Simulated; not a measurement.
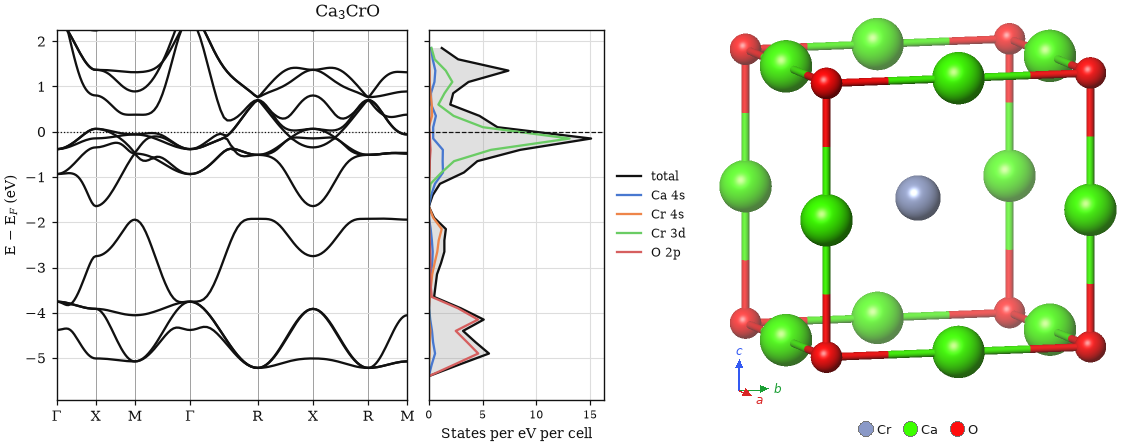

Band structure and density of states, beside the structure. Energies are counted from the Fermi level. The path runs straight from each named point to the next. The partial curves are projected on Löwdin-orthogonalised atomic shells; they sum to less than the total at higher energies, where shells without a projector contribute.

System: Ca₃CrO, space group Pm-3m, 5 atoms in the cell, a structure borrowed from another compound.

```cif
data_structure
_symmetry_space_group_name_H-M 'P 1'
_symmetry_Int_Tables_number 1
_cell_length_a 4.6504
_cell_length_b 4.6504
_cell_length_c 4.6504
_cell_angle_alpha 90.000
_cell_angle_beta 90.000
_cell_angle_gamma 90.000
_cell_volume 100.57
loop_
_atom_site_label
_atom_site_type_symbol
_atom_site_fract_x
_atom_site_fract_y
_atom_site_fract_z
_atom_site_occupancy
Cr1 Cr 0.50000 0.50000 0.50000 1
Ca1 Ca 0.50000 0.00000 0.00000 1
Ca2 Ca 0.00000 0.50000 0.00000 1
Ca3 Ca 0.00000 0.00000 0.50000 1
O1 O 0.00000 0.00000 0.00000 1
```

Level of theory: DFT with r2SCAN, PAW plane waves, no spin polarisation, 7×7×7 k mesh, 500 eV cutoff.

> Metal, semiconductor or insulator?

A metal: 2 bands cross the Fermi level along this path.

> Which levels at X lie nearest to the Fermi level?

At X the nearest levels lie 0.15 eV below and 0.06 eV above the Fermi level.

> Which states dominate at the Fermi level?

By projected weight, the states within 0.3 eV of the Fermi level are Cr 3d almost alone.

The run has no spin polarisation, so a magnetic state may lie lower. The structure was built from a prototype or by substitution, so it need not be a known phase.

Run time: the run behind this (5 atoms in its input) took 52 s of wall time on one thread of Arm Neoverse V1. Command: `dft run input.yaml --threads 1 --pin off --max-ram 2560MiB --backend cpu --events-out ev --progress --plain --runs-dir out`. The host was shared with other jobs. The program was a development build.
